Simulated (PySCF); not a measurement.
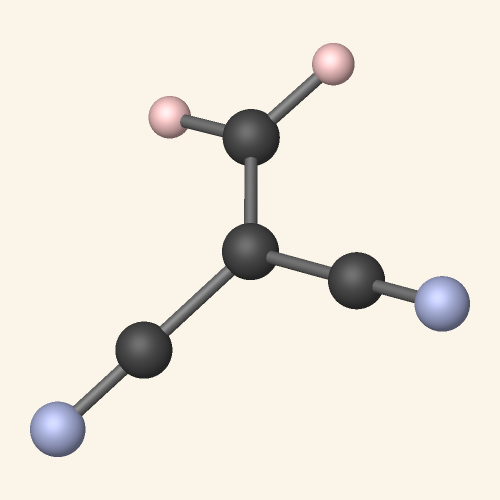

Rendered structure (ball-and-stick style). Every bond is drawn as one stick, whatever its order. Colours: carbon dark grey, nitrogen light blue, hydrogen pink.

**Which formula does it have?**

C₄H₂N₂, 8 atoms: 4 carbon, 2 hydrogen and 2 nitrogen.

**How many atoms are distinct by symmetry?**

5: 1 C, 1 C, 2 C, 2 N, 2 H.

**How many bonds of each kind are drawn?**

3 C–C, 2 C–N, 2 C–H.

More results for the same structure follow; atom numbers are the same in all pictures, views and colours differ. Computed geometry: PBE0-D3(BJ)/def2-SVP optimisation. No frequency run is at hand to confirm it as a minimum.

## Geometry

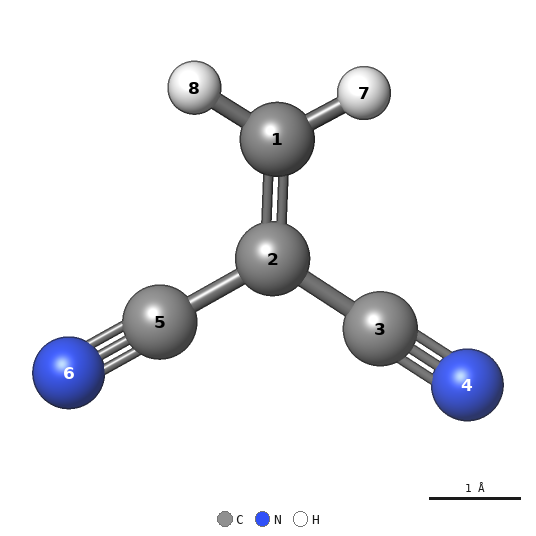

The atoms are numbered. No frequency run is at hand to confirm it as a minimum.

Give these bond angles: C2–C1–H7, H7–C1–H8, C1–C2–C3, C3–C2–C5, C2–C3–N4.

```tsv
angle	degrees
C2–C1–H7	120.5
H7–C1–H8	119.0
C1–C2–C3	121.6
C3–C2–C5	116.7
C2–C3–N4	179.8
```

## Bond orders

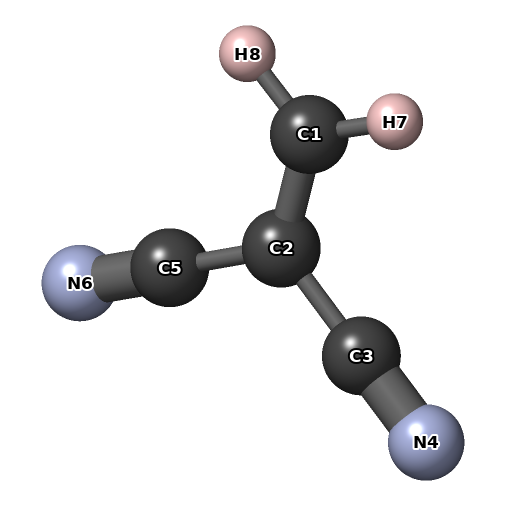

The thickness of each stick grows with its Mayer bond order. No frequency run is at hand to confirm it as a minimum. Method: PBE0/pcSseg-1 in chloroform (IEF-PCM) (PySCF 2.14.0).

**Which bond has the highest Mayer bond order?**

C3–N4 and C5–N6, 3.02, at a length of 1.158 Å.

List the Mayer bond orders of C1–C2, C1–H7, C2–C3, C3–N4 (one bond of each equivalent set).

```csv
bond,Mayer order,length (Å)
C1–C2,1.84,1.346
C1–H7,0.93,1.091
C2–C3,1.00,1.437
C3–N4,3.02,1.158
```

## NMR shielding

The questions are on isotropic NMR shieldings of the C atoms. No frequency run is at hand to confirm it as a minimum. Level of theory: GIAO PBE0/pcSseg-1 NMR shielding, non-relativistic, IEF-PCM dichloromethane (PySCF 2.14.0).

List the isotropic NMR shieldings of the C atoms.

```json
{"atom": "C1", "σ (ppm)": "12.6"}
{"atom": "C2", "σ (ppm)": "85.0"}
{"atom": "C3", "σ (ppm)": "63.8"}
{"atom": "C5", "σ (ppm)": "63.8"}
```

## Levels of theory compared

No frequency run is at hand to confirm it as a minimum. Program: PySCF 2.14.0.

Tabulate HOMO energy (eV) at these levels: BHandHLYP/aug-pcX-1 (pcseg-1 on H); CAM-B3LYP/def2-SVPD; CAM-B3LYP/def2-SVPD in chloroform (IEF-PCM); CAM-B3LYP/def2-SVPD in dichloromethane (IEF-PCM); PBE0/pcSseg-1 in chloroform (IEF-PCM); PBE0/pcSseg-1 in dichloromethane (IEF-PCM).

| level | HOMO energy (eV) |
| --- | --- |
| BHandHLYP/aug-pcX-1 (pcseg-1 on H) | −10.00 |
| CAM-B3LYP/def2-SVPD | −10.33 |
| CAM-B3LYP/def2-SVPD in chloroform (IEF-PCM) | −10.09 |
| CAM-B3LYP/def2-SVPD in dichloromethane (IEF-PCM) | −10.04 |
| PBE0/pcSseg-1 in chloroform (IEF-PCM) | −8.81 |
| PBE0/pcSseg-1 in dichloromethane (IEF-PCM) | −8.77 |

Run times: 6 timed runs behind this (inputs of 8 atoms) took 5.2 to 12 s of wall time each (median 10 s), on one thread (processor not recorded). For example: PBE0/pcSseg-1 NMR shielding (2 runs), 5.2 to 6.3 s each; TDDFT CAM-B3LYP/def2-SVPD (2 runs), 9.6 to 12 s each; PBE0-D3(BJ)/def2-SVP geometry optimisation, 12 s. Each time covers all that its run computed.
